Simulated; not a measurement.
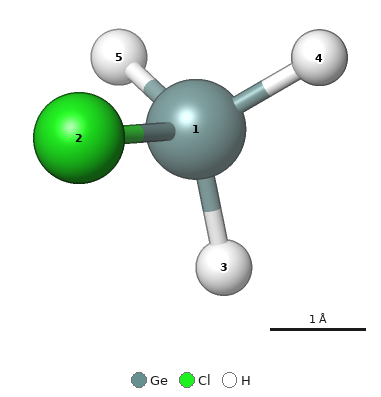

*The starting structure (ball-and-stick view, seen at a tilt; atoms are numbered from 1 in the order of the input). Sticks mark near contacts.*

## Molecular dynamics of GeH3Cl (part 1 of 4)

GeH3Cl, computed with RKS PBE-D4/def2-SVP.

It belongs to a series of runs on one base structure; here: dynamics from the start. Figures and captions count atoms from 1; the log counts them from 0 in places.

Input:
```yaml
crystal:
  periodic: [false, false, false]
  atoms:
    - { symbol: Ge, position_ang: [0.000352, 0.0, -0.021965] }
    - { symbol: Cl, position_ang: [9.3e-05, 0.0, 2.158649] }
    - { symbol: H, position_ang: [1.475928, 0.0, -0.488262] }
    - { symbol: H, position_ang: [-0.737386, 1.277847, -0.488511] }
    - { symbol: H, position_ang: [-0.737386, -1.277847, -0.488511] }
basis:
  gaussian: { orbitals: def2-SVP }
hamiltonian:
  xc: pbe
  dispersion: d4
md:
  timestep: 0.5
  n_steps: 100
  ensemble: nve
  temperature: 1000.0
  initial_velocities: maxwell_boltzmann
  seed: 694679
```

Hardware: 1 thread of Arm Neoverse V1, 24 GiB of memory available, shared host.

Command:
```bash
dft run input.yaml --threads 1 --pin off --max-ram 2048MiB --backend cpu --events-out ev --progress --plain --runs-dir out
```

The program's output:
```
Engine: dft, aarch64-unknown-linux-gnu
Functional definition: PBE
  parameter kappa = 0.804
  parameter beta = 0.06672455060314922
  exchange = pbe_x(kappa = kappa, mu = beta*pi^2/3)
  correlation = pbe_c(beta = beta)
720 factors; their error is unknown
mean field evaluation 1: about -69064.7846 eV, gradient 2.3e1 eV
mean field evaluation 2: about -69064.7986 eV, gradient 2.6e1 eV
mean field evaluation 4: about -69065.5420 eV, gradient 1.0e0 eV
mean field evaluation 8: about -69065.5011 eV, gradient 4.2e-2 eV
mean field -69065.50107497 eV, -2538.1103502273 hartree, gradient 2.2e-5 eV, S^2 0.000000; 0 other end points of the search recorded, 0 dependent functions left out
the calculation of the forces begins
reference -69065.50110260 eV, -2538.1103512424 hartree; 26, 26 occupied and 39, 39 virtual orbitals, 720 factors
md step     0: t =     0.00 fs  T =  1000.0 K  F+E_penalty+E_count = -69065.57628251 eV  E_kin = 0.387780 eV  conserved = -69065.18850251 eV  (24 SCF iters)
these checks for a lower state are left out or cut short: starts, cluster_reference, orbital_swaps, neighbouring_geometries, increment
720 factors; their error is unknown
mean field evaluation 16: about -69065.5340 eV, gradient 1.3e0 eV
mean field -69065.49233759 eV, -2538.1100291344 hartree, gradient 2.0e-5 eV, S^2 0.000000; 0 other end points of the search recorded, 0 dependent functions left out
the calculation of the forces begins
reference -69065.49236524 eV, -2538.1100301504 hartree; 26, 26 occupied and 39, 39 virtual orbitals, 720 factors
md step     1: t =     0.50 fs  T =   977.8 K  F+E_penalty+E_count = -69065.56747307 eV  E_kin = 0.379153 eV  conserved = -69065.18831974 eV  (23 SCF iters, 3 dispersion substeps)
[... from here on the SCF iterations and repeated set-up lines of each step are left out, up to the last step ...]
md step     2: t =     1.00 fs  T =   915.5 K  F+E_penalty+E_count = -69065.54304377 eV  E_kin = 0.355007 eV  conserved = -69065.18803664 eV  (22 SCF iters, 3 dispersion substeps)
md step     3: t =     1.50 fs  T =   823.7 K  F+E_penalty+E_count = -69065.50712571 eV  E_kin = 0.319422 eV  conserved = -69065.18770348 eV  (23 SCF iters, 3 dispersion substeps)
md step     4: t =     2.00 fs  T =   715.3 K  F+E_penalty+E_count = -69065.46475416 eV  E_kin = 0.277391 eV  conserved = -69065.18736279 eV  (22 SCF iters, 3 dispersion substeps)
md step     5: t =     2.50 fs  T =   603.7 K  F+E_penalty+E_count = -69065.42115893 eV  E_kin = 0.234105 eV  conserved = -69065.18705415 eV  (22 SCF iters, 3 dispersion substeps)
md step     6: t =     3.00 fs  T =   501.1 K  F+E_penalty+E_count = -69065.38111924 eV  E_kin = 0.194308 eV  conserved = -69065.18681135 eV  (23 SCF iters, 3 dispersion substeps)
md step     7: t =     3.50 fs  T =   417.1 K  F+E_penalty+E_count = -69065.34841751 eV  E_kin = 0.161760 eV  conserved = -69065.18665780 eV  (23 SCF iters, 3 dispersion substeps)
md step     8: t =     4.00 fs  T =   358.1 K  F+E_penalty+E_count = -69065.32545792 eV  E_kin = 0.138856 eV  conserved = -69065.18660210 eV  (23 SCF iters, 3 dispersion substeps)
md step     9: t =     4.50 fs  T =   326.2 K  F+E_penalty+E_count = -69065.31312179 eV  E_kin = 0.126486 eV  conserved = -69065.18663587 eV  (24 SCF iters, 3 dispersion substeps)
md step    10: t =     5.00 fs  T =   320.2 K  F+E_penalty+E_count = -69065.31088695 eV  E_kin = 0.124150 eV  conserved = -69065.18673729 eV  (24 SCF iters, 3 dispersion substeps)
md step    11: t =     5.50 fs  T =   336.0 K  F+E_penalty+E_count = -69065.31715602 eV  E_kin = 0.130277 eV  conserved = -69065.18687904 eV  (24 SCF iters, 3 dispersion substeps)
md step    12: t =     6.00 fs  T =   367.8 K  F+E_penalty+E_count = -69065.32967543 eV  E_kin = 0.142639 eV  conserved = -69065.18703661 eV  (23 SCF iters, 3 dispersion substeps)
md step    13: t =     6.50 fs  T =   409.3 K  F+E_penalty+E_count = -69065.34591703 eV  E_kin = 0.158723 eV  conserved = -69065.18719449 eV  (23 SCF iters, 3 dispersion substeps)
md step    14: t =     7.00 fs  T =   453.8 K  F+E_penalty+E_count = -69065.36333389 eV  E_kin = 0.175987 eV  conserved = -69065.18734717 eV  (23 SCF iters, 3 dispersion substeps)
md step    15: t =     7.50 fs  T =   495.1 K  F+E_penalty+E_count = -69065.37947324 eV  E_kin = 0.191978 eV  conserved = -69065.18749570 eV  (22 SCF iters, 3 dispersion substeps)
md step    16: t =     8.00 fs  T =   527.0 K  F+E_penalty+E_count = -69065.39199357 eV  E_kin = 0.204352 eV  conserved = -69065.18764191 eV  (23 SCF iters, 3 dispersion substeps)
md step    17: t =     8.50 fs  T =   543.8 K  F+E_penalty+E_count = -69065.39867305 eV  E_kin = 0.210892 eV  conserved = -69065.18778134 eV  (23 SCF iters, 3 dispersion substeps)
md step    18: t =     9.00 fs  T =   540.5 K  F+E_penalty+E_count = -69065.39750887 eV  E_kin = 0.209612 eV  conserved = -69065.18789657 eV  (23 SCF iters, 3 dispersion substeps)
md step    19: t =     9.50 fs  T =   513.3 K  F+E_penalty+E_count = -69065.38699754 eV  E_kin = 0.199039 eV  conserved = -69065.18795874 eV  (22 SCF iters, 3 dispersion substeps)
md step    20: t =    10.00 fs  T =   460.8 K  F+E_penalty+E_count = -69065.36660969 eV  E_kin = 0.178683 eV  conserved = -69065.18792635 eV  (23 SCF iters, 3 dispersion substeps)
md step    21: t =    10.50 fs  T =   385.9 K  F+E_penalty+E_count = -69065.33740181 eV  E_kin = 0.149644 eV  conserved = -69065.18775741 eV  (22 SCF iters, 3 dispersion substeps)
md step    22: t =    11.00 fs  T =   296.9 K  F+E_penalty+E_count = -69065.30256259 eV  E_kin = 0.115124 eV  conserved = -69065.18743896 eV  (22 SCF iters, 3 dispersion substeps)
md step    23: t =    11.50 fs  T =   207.7 K  F+E_penalty+E_count = -69065.26753314 eV  E_kin = 0.080525 eV  conserved = -69065.18700828 eV  (22 SCF iters, 3 dispersion substeps)
md step    24: t =    12.00 fs  T =   136.1 K  F+E_penalty+E_count = -69065.23935499 eV  E_kin = 0.052791 eV  conserved = -69065.18656363 eV  (23 SCF iters, 3 dispersion substeps)
md step    25: t =    12.50 fs  T =   100.2 K  F+E_penalty+E_count = -69065.22511358 eV  E_kin = 0.038870 eV  conserved = -69065.18624347 eV  (24 SCF iters, 3 dispersion substeps)
md step    26: t =    13.00 fs  T =   112.6 K  F+E_penalty+E_count = -69065.22982494 eV  E_kin = 0.043653 eV  conserved = -69065.18617182 eV  (24 SCF iters, 3 dispersion substeps)
md step    27: t =    13.50 fs  T =   175.9 K  F+E_penalty+E_count = -69065.25458754 eV  E_kin = 0.068194 eV  conserved = -69065.18639367 eV  (23 SCF iters, 3 dispersion substeps)
md step    28: t =    14.00 fs  T =   281.2 K  F+E_penalty+E_count = -69065.29591348 eV  E_kin = 0.109061 eV  conserved = -69065.18685213 eV  (23 SCF iters, 3 dispersion substeps)
md step    29: t =    14.50 fs  T =   410.5 K  F+E_penalty+E_count = -69065.34661197 eV  E_kin = 0.159202 eV  conserved = -69065.18741007 eV  (23 SCF iters, 3 dispersion substeps)
md step    30: t =    15.00 fs  T =   541.3 K  F+E_penalty+E_count = -69065.39784124 eV  E_kin = 0.209923 eV  conserved = -69065.18791795 eV  (23 SCF iters, 3 dispersion substeps)
md step    31: t =    15.50 fs  T =   652.8 K  F+E_penalty+E_count = -69065.44139978 eV  E_kin = 0.253132 eV  conserved = -69065.18826789 eV  (23 SCF iters, 3 dispersion substeps)
md step    32: t =    16.00 fs  T =   729.8 K  F+E_penalty+E_count = -69065.47143494 eV  E_kin = 0.283021 eV  conserved = -69065.18841439 eV  (23 SCF iters, 3 dispersion substeps)
md step    33: t =    16.50 fs  T =   765.5 K  F+E_penalty+E_count = -69065.48521211 eV  E_kin = 0.296845 eV  conserved = -69065.18836753 eV  (23 SCF iters, 3 dispersion substeps)
md step    34: t =    17.00 fs  T =   760.4 K  F+E_penalty+E_count = -69065.48303525 eV  E_kin = 0.294865 eV  conserved = -69065.18817043 eV  (23 SCF iters, 3 dispersion substeps)
md step    35: t =    17.50 fs  T =   721.4 K  F+E_penalty+E_count = -69065.46763240 eV  E_kin = 0.279753 eV  conserved = -69065.18787974 eV  (22 SCF iters, 3 dispersion substeps)
md step    36: t =    18.00 fs  T =   659.5 K  F+E_penalty+E_count = -69065.44329785 eV  E_kin = 0.255746 eV  conserved = -69065.18755139 eV  (23 SCF iters, 3 dispersion substeps)
md step    37: t =    18.50 fs  T =   587.3 K  F+E_penalty+E_count = -69065.41499153 eV  E_kin = 0.227752 eV  conserved = -69065.18723925 eV  (23 SCF iters, 3 dispersion substeps)
md step    38: t =    19.00 fs  T =   517.1 K  F+E_penalty+E_count = -69065.38749551 eV  E_kin = 0.200510 eV  conserved = -69065.18698572 eV  (23 SCF iters, 3 dispersion substeps)
md step    39: t =    19.50 fs  T =   458.8 K  F+E_penalty+E_count = -69065.36473390 eV  E_kin = 0.177916 eV  conserved = -69065.18681760 eV  (24 SCF iters, 3 dispersion substeps)
md step    40: t =    20.00 fs  T =   419.3 K  F+E_penalty+E_count = -69065.34933150 eV  E_kin = 0.162588 eV  conserved = -69065.18674342 eV  (23 SCF iters, 3 dispersion substeps)
md step    41: t =    20.50 fs  T =   401.5 K  F+E_penalty+E_count = -69065.34246454 eV  E_kin = 0.155711 eV  conserved = -69065.18675343 eV  (24 SCF iters, 3 dispersion substeps)
md step    42: t =    21.00 fs  T =   405.3 K  F+E_penalty+E_count = -69065.34399557 eV  E_kin = 0.157170 eV  conserved = -69065.18682526 eV  (24 SCF iters, 3 dispersion substeps)
md step    43: t =    21.50 fs  T =   427.7 K  F+E_penalty+E_count = -69065.35280552 eV  E_kin = 0.165873 eV  conserved = -69065.18693300 eV  (23 SCF iters, 3 dispersion substeps)
md step    44: t =    22.00 fs  T =   464.5 K  F+E_penalty+E_count = -69065.36718726 eV  E_kin = 0.180132 eV  conserved = -69065.18705566 eV  (23 SCF iters, 3 dispersion substeps)
md step    45: t =    22.50 fs  T =   510.6 K  F+E_penalty+E_count = -69065.38517229 eV  E_kin = 0.197990 eV  conserved = -69065.18718262 eV  (23 SCF iters, 3 dispersion substeps)
md step    46: t =    23.00 fs  T =   560.6 K  F+E_penalty+E_count = -69065.40471226 eV  E_kin = 0.217400 eV  conserved = -69065.18731244 eV  (23 SCF iters, 3 dispersion substeps)
md step    47: t =    23.50 fs  T =   609.3 K  F+E_penalty+E_count = -69065.42371597 eV  E_kin = 0.236265 eV  conserved = -69065.18745116 eV  (23 SCF iters, 3 dispersion substeps)
md step    48: t =    24.00 fs  T =   650.8 K  F+E_penalty+E_count = -69065.43999129 eV  E_kin = 0.252386 eV  conserved = -69065.18760488 eV  (23 SCF iters, 3 dispersion substeps)
md step    49: t =    24.50 fs  T =   679.3 K  F+E_penalty+E_count = -69065.45118798 eV  E_kin = 0.263415 eV  conserved = -69065.18777260 eV  (23 SCF iters, 3 dispersion substeps)
md step    50: t =    25.00 fs  T =   688.3 K  F+E_penalty+E_count = -69065.45484612 eV  E_kin = 0.266907 eV  conserved = -69065.18793884 eV  (23 SCF iters, 3 dispersion substeps)
md step    51: t =    25.50 fs  T =   672.0 K  F+E_penalty+E_count = -69065.44865847 eV  E_kin = 0.260585 eV  conserved = -69065.18807373 eV  (23 SCF iters, 3 dispersion substeps)
md step    52: t =    26.00 fs  T =   626.3 K  F+E_penalty+E_count = -69065.43098684 eV  E_kin = 0.242863 eV  conserved = -69065.18812341 eV  (22 SCF iters, 3 dispersion substeps)
md step    53: t =    26.50 fs  T =   550.9 K  F+E_penalty+E_count = -69065.40163986 eV  E_kin = 0.213609 eV  conserved = -69065.18803088 eV  (22 SCF iters, 3 dispersion substeps)
md step    54: t =    27.00 fs  T =   451.1 K  F+E_penalty+E_count = -69065.36270046 eV  E_kin = 0.174944 eV  conserved = -69065.18775606 eV  (23 SCF iters, 3 dispersion substeps)
md step    55: t =    27.50 fs  T =   339.7 K  F+E_penalty+E_count = -69065.31904671 eV  E_kin = 0.131736 eV  conserved = -69065.18731060 eV  (23 SCF iters, 3 dispersion substeps)
md step    56: t =    28.00 fs  T =   235.4 K  F+E_penalty+E_count = -69065.27806231 eV  E_kin = 0.091279 eV  conserved = -69065.18678334 eV  (23 SCF iters, 3 dispersion substeps)
md step    57: t =    28.50 fs  T =   159.5 K  F+E_penalty+E_count = -69065.24819281 eV  E_kin = 0.061860 eV  conserved = -69065.18633262 eV  (23 SCF iters, 3 dispersion substeps)
md step    58: t =    29.00 fs  T =   129.9 K  F+E_penalty+E_count = -69065.23651920 eV  E_kin = 0.050392 eV  conserved = -69065.18612739 eV  (23 SCF iters, 3 dispersion substeps)
md step    59: t =    29.50 fs  T =   154.6 K  F+E_penalty+E_count = -69065.24622863 eV  E_kin = 0.059966 eV  conserved = -69065.18626231 eV  (24 SCF iters, 3 dispersion substeps)
md step    60: t =    30.00 fs  T =   228.3 K  F+E_penalty+E_count = -69065.27521616 eV  E_kin = 0.088515 eV  conserved = -69065.18670120 eV  (22 SCF iters, 3 dispersion substeps)
md step    61: t =    30.50 fs  T =   333.5 K  F+E_penalty+E_count = -69065.31662029 eV  E_kin = 0.129322 eV  conserved = -69065.18729788 eV  (22 SCF iters, 3 dispersion substeps)
md step    62: t =    31.00 fs  T =   446.6 K  F+E_penalty+E_count = -69065.36103768 eV  E_kin = 0.173172 eV  conserved = -69065.18786521 eV  (23 SCF iters, 3 dispersion substeps)
md step    63: t =    31.50 fs  T =   544.4 K  F+E_penalty+E_count = -69065.39934834 eV  E_kin = 0.211089 eV  conserved = -69065.18825923 eV  (23 SCF iters, 3 dispersion substeps)
md step    64: t =    32.00 fs  T =   610.0 K  F+E_penalty+E_count = -69065.42496497 eV  E_kin = 0.236548 eV  conserved = -69065.18841666 eV  (22 SCF iters, 3 dispersion substeps)
md step    65: t =    32.50 fs  T =   635.8 K  F+E_penalty+E_count = -69065.43490644 eV  E_kin = 0.246560 eV  conserved = -69065.18834658 eV  (23 SCF iters, 3 dispersion substeps)
md step    66: t =    33.00 fs  T =   623.1 K  F+E_penalty+E_count = -69065.42974715 eV  E_kin = 0.241642 eV  conserved = -69065.18810489 eV  (22 SCF iters, 3 dispersion substeps)
md step    67: t =    33.50 fs  T =   580.4 K  F+E_penalty+E_count = -69065.41282532 eV  E_kin = 0.225061 eV  conserved = -69065.18776423 eV  (22 SCF iters, 3 dispersion substeps)
md step    68: t =    34.00 fs  T =   520.2 K  F+E_penalty+E_count = -69065.38913469 eV  E_kin = 0.201735 eV  conserved = -69065.18739942 eV  (23 SCF iters, 3 dispersion substeps)
md step    69: t =    34.50 fs  T =   456.7 K  F+E_penalty+E_count = -69065.36417017 eV  E_kin = 0.177098 eV  conserved = -69065.18707248 eV  (23 SCF iters, 3 dispersion substeps)
md step    70: t =    35.00 fs  T =   402.5 K  F+E_penalty+E_count = -69065.34291771 eV  E_kin = 0.156086 eV  conserved = -69065.18683131 eV  (23 SCF iters, 3 dispersion substeps)
md step    71: t =    35.50 fs  T =   367.2 K  F+E_penalty+E_count = -69065.32909169 eV  E_kin = 0.142391 eV  conserved = -69065.18670035 eV  (23 SCF iters, 3 dispersion substeps)
md step    72: t =    36.00 fs  T =   356.0 K  F+E_penalty+E_count = -69065.32472735 eV  E_kin = 0.138048 eV  conserved = -69065.18667976 eV  (23 SCF iters, 3 dispersion substeps)
md step    73: t =    36.50 fs  T =   369.8 K  F+E_penalty+E_count = -69065.33015513 eV  E_kin = 0.143407 eV  conserved = -69065.18674831 eV  (23 SCF iters, 3 dispersion substeps)
md step    74: t =    37.00 fs  T =   406.0 K  F+E_penalty+E_count = -69065.34430621 eV  E_kin = 0.157433 eV  conserved = -69065.18687312 eV  (23 SCF iters, 3 dispersion substeps)
md step    75: t =    37.50 fs  T =   459.5 K  F+E_penalty+E_count = -69065.36520727 eV  E_kin = 0.178186 eV  conserved = -69065.18702099 eV  (22 SCF iters, 3 dispersion substeps)
md step    76: t =    38.00 fs  T =   524.3 K  F+E_penalty+E_count = -69065.39048935 eV  E_kin = 0.203321 eV  conserved = -69065.18716794 eV  (23 SCF iters, 3 dispersion substeps)
md step    77: t =    38.50 fs  T =   594.3 K  F+E_penalty+E_count = -69065.41776654 eV  E_kin = 0.230463 eV  conserved = -69065.18730345 eV  (23 SCF iters, 3 dispersion substeps)
md step    78: t =    39.00 fs  T =   663.8 K  F+E_penalty+E_count = -69065.44481887 eV  E_kin = 0.257391 eV  conserved = -69065.18742827 eV  (23 SCF iters, 3 dispersion substeps)
md step    79: t =    39.50 fs  T =   727.3 K  F+E_penalty+E_count = -69065.46960119 eV  E_kin = 0.282051 eV  conserved = -69065.18755036 eV  (22 SCF iters, 3 dispersion substeps)
md step    80: t =    40.00 fs  T =   780.0 K  F+E_penalty+E_count = -69065.49015222 eV  E_kin = 0.302475 eV  conserved = -69065.18767717 eV  (24 SCF iters, 3 dispersion substeps)
md step    81: t =    40.50 fs  T =   816.7 K  F+E_penalty+E_count = -69065.50450919 eV  E_kin = 0.316700 eV  conserved = -69065.18780874 eV  (22 SCF iters, 3 dispersion substeps)
md step    82: t =    41.00 fs  T =   832.4 K  F+E_penalty+E_count = -69065.51073008 eV  E_kin = 0.322797 eV  conserved = -69065.18793330 eV  (22 SCF iters, 3 dispersion substeps)
md step    83: t =    41.50 fs  T =   822.8 K  F+E_penalty+E_count = -69065.50710170 eV  E_kin = 0.319079 eV  conserved = -69065.18802312 eV  (23 SCF iters, 3 dispersion substeps)
md step    84: t =    42.00 fs  T =   785.3 K  F+E_penalty+E_count = -69065.49256924 eV  E_kin = 0.304531 eV  conserved = -69065.18803822 eV  (23 SCF iters, 3 dispersion substeps)
md step    85: t =    42.50 fs  T =   720.5 K  F+E_penalty+E_count = -69065.46733405 eV  E_kin = 0.279398 eV  conserved = -69065.18793628 eV  (23 SCF iters, 3 dispersion substeps)
md step    86: t =    43.00 fs  T =   633.8 K  F+E_penalty+E_count = -69065.43345663 eV  E_kin = 0.245765 eV  conserved = -69065.18769172 eV  (23 SCF iters, 3 dispersion substeps)
md step    87: t =    43.50 fs  T =   536.0 K  F+E_penalty+E_count = -69065.39516930 eV  E_kin = 0.207848 eV  conserved = -69065.18732157 eV  (22 SCF iters, 3 dispersion substeps)
md step    88: t =    44.00 fs  T =   442.6 K  F+E_penalty+E_count = -69065.35854178 eV  E_kin = 0.171642 eV  conserved = -69065.18689963 eV  (23 SCF iters, 3 dispersion substeps)
md step    89: t =    44.50 fs  T =   370.7 K  F+E_penalty+E_count = -69065.33029971 eV  E_kin = 0.143753 eV  conserved = -69065.18654684 eV  (24 SCF iters, 3 dispersion substeps)
md step    90: t =    45.00 fs  T =   334.2 K  F+E_penalty+E_count = -69065.31597575 eV  E_kin = 0.129588 eV  conserved = -69065.18638743 eV  (23 SCF iters, 3 dispersion substeps)
```

Time and hardware: the PBE-D4/def2-SVP dynamics run behind this (5 atoms in its input) took 1.9 min on one thread of Arm Neoverse V1. The machine was shared, so the time is rough. The program was a development build.
